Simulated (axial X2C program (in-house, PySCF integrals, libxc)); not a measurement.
**Run report: TcS⁻, relativistic diatomic calculation**

TcS⁻, single determinant with M_S = 3 and |Λ| = 0 (not the lowest found). Computed at this level: PBE0, spin-free X2C-1e, Tc dyall-acv3z, S dyall-av3z (cores contracted) (axial X2C program (in-house, PySCF integrals, libxc)).

### Results in brief

| quantity | value |
| --- | --- |
| outcome | converged; a filled level lies above zero |
| bond length rₑ | 2.224 Å |
| ωₑ | 423.1 cm⁻¹ |
| energy at the minimum | −4684.29774 hartree |
| depth below the fragments | 3.64 eV |
| largest ⟨S²⟩ along the curve | 12.01 |
| hardware | 1 thread of Arm Neoverse V2, 24 GiB of memory available, shared host |
| wall time | 3.4 s |

### Notes

The highest filled level (PBE0, up to 0.55 eV) lies above zero. That is common for anions, where the functional's self-interaction leaves the outer electrons unbound; only the finite basis holds them, so such levels depend on it. Caveats: 5 of the 10 points asked for were kept.

### Input
```
{"zs": [43, 16], "q": -1, "bas": ["dyall-acv3z", "dyall-av3z"], "levels": ["PBE0", "HF", "LDA"], "cc": true, "r0": 2.14, "thr": -2.0, "nmax": 90, "npts": 10, "nst": 2, "ntry": 6}
```

The line is the task of a batch: nuclear charges, charge, bases, the levels to run, a first guess of the distance and further settings. This report covers PBE0 without spin-orbit coupling. The log is that of the reference distance 2.152 Å.

Launched within a batch (the task file carries these settings):
```bash
python <driver script> task.json out
```

### Output
```
spin-free X2C-1e  PBE0
basis functions 221  fitting functions 1041  grid points 5079
iter        total energy     max residual
   1      -4682.986010295     4.57e+00
   2      -4684.290316154     1.09e-02
   3      -4684.284309044     1.61e-02
   4      -4684.296039495     6.29e-04
   5      -4684.296051390     3.96e-04
   6      -4684.296052099     2.85e-04
   7      -4684.296055249     9.53e-05
   8      -4684.296055590     1.59e-05
   9      -4684.296055611     3.67e-06
  10      -4684.296055614     1.66e-06
  11      -4684.296055615     4.25e-07
converged
one-electron -6808.43737014  Coulomb 2110.26779024  exact exchange -38.19206669  xc functional -117.11374039  nuclear repulsion 169.17933137
```

### The points of the curve

```
R (Å)   E (hartree)  dipole (D; origin at the first atom, positive when the second is positive)  highest filled (eV)  lowest empty (eV)
2.023  −4684.282084                                                                       −1.23                 0.55               1.75
2.087  −4684.291137                                                                       −2.25                 0.46               1.77
2.152  −4684.296056                                                                       −3.20                 0.35               1.78
2.227  −4684.297737                                                                       −4.22                 0.23               1.79
2.303  −4684.296124                                                                       −5.17                 0.10               1.80
```

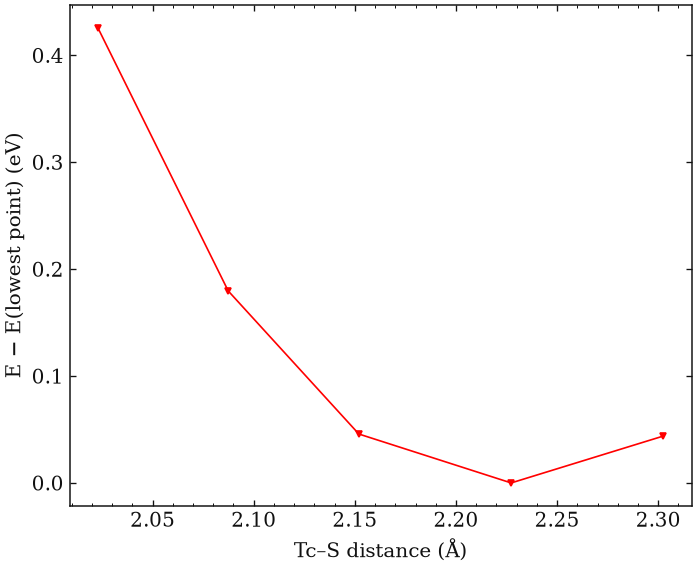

*Energy at 5 bond lengths, for one set of occupations held fixed; the line joins the points.*

A polynomial of degree 3 through 5 points gives rₑ = 2.224 Å, ωₑ = 423.1 cm⁻¹ and Bₑ = 0.1410 cm⁻¹. The minimum lies 3.64 eV below Tc + S⁻, each computed as one determinant at the same level.

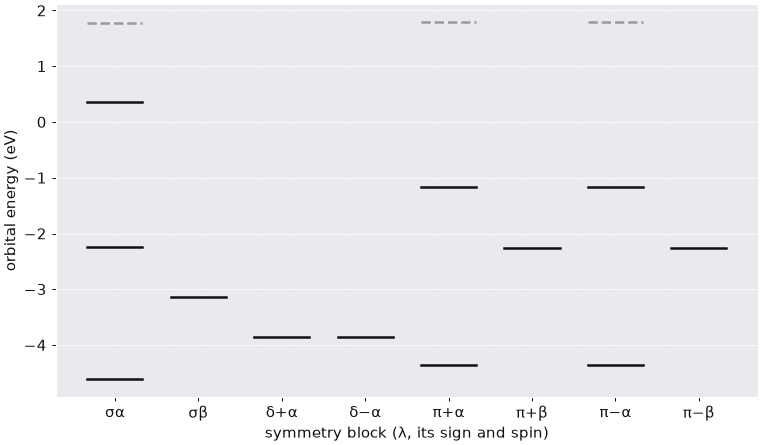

*Orbital energies near the frontier at 2.15 Å, filled (solid) and empty (dashed); a label such as π−α means λ = −1 and α spin.*

The highest filled orbital (σα; 40 % Tc p, 27 % Tc s) lies at 0.35 eV, the lowest empty one (σα; 96 % Tc p, 2 % Tc s) at 1.78 eV. A filled level above zero is held only by the finite basis .
